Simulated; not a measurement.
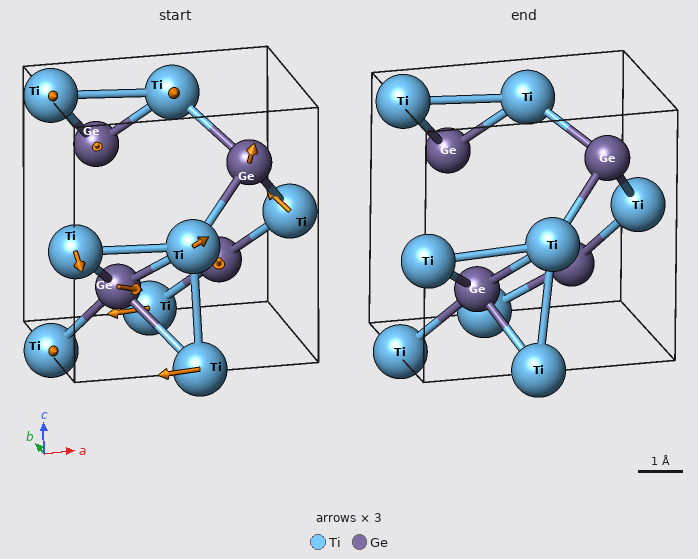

The structure of solid Ti3Ge2 (a generated structure, set up in P1) (coarse preliminary run) before (left) and after (right) a relaxation, at one scale. The orange arrows give the displacements (the part carried along by the change of the cell is left out), 3 times their true length.

Style: ball-and-stick. Shown: the cell of the calculation, reduced to other axes, slightly off an axis. Lengths and directions refer to the drawn axes.

Method: DFT PBE, scalar-relativistic, plane waves, PAW. (plane-wave cutoff 420 eV; k-point mesh 4 × 4 × 4; occupations gaussian; smearing width 0.2 eV; no spin polarisation; cell and atoms relaxed; force threshold 0.025 eV/Å; at most 60 steps)

**Describe what moved and what it gained.**

The run was cut off at its time limit before the relaxation converged, so the last structure is only a point on the way. The atom that moves furthest relative to the cell is a Ti atom (0.34 Å along −a). By element the largest moves are Ti 0.34 Å, Ge 0.27 Å. Cell: a 5.776 → 5.936 Å (+2.8 %), b 6.020 → 5.991 Å (−0.5 %), c 6.067 → 5.959 Å (−1.8 %), α 89.6° → 90.1°, β 88.2° → 87.0°, γ 89.2° → 90.9°. Volume +0.4 %. Among the contacts that change: Ge–Ti 2.227 → 2.609 Å, Ge–Ti 2.943 → 2.588 Å, Ti–Ti 3.232 → 2.955 Å, Ti–Ti 2.805 → 3.077 Å. Among the angles between lasting bonds that change: Ti–Ge–Ti 174.0° → 159.9°, Ti–Ge–Ti 172.6° → 158.7°, Ti–Ge–Ti 179.0° → 165.8°. The space group stays P1 (No. 1). The energy falls by 186 meV per atom in 2 geometry steps. Largest force component: 4 eV/Å at the start, 0.083 eV/Å at the end. Pressure: 4.38 GPa at the start and −1.16 GPa at the end.

Run time: the PBE cell relaxation behind this (10 atoms in its input) was stopped at its time limit after 9.7 min of wall time on one thread of AMD EPYC (Zen 3), with a peak memory of 0.72 GiB. Launch command: `dft run input.yaml --threads 1 --pin off --max-ram 2560MiB --backend cpu --events-out ev --progress --plain --runs-dir out`. The host was shared with other jobs. The program was a development build.
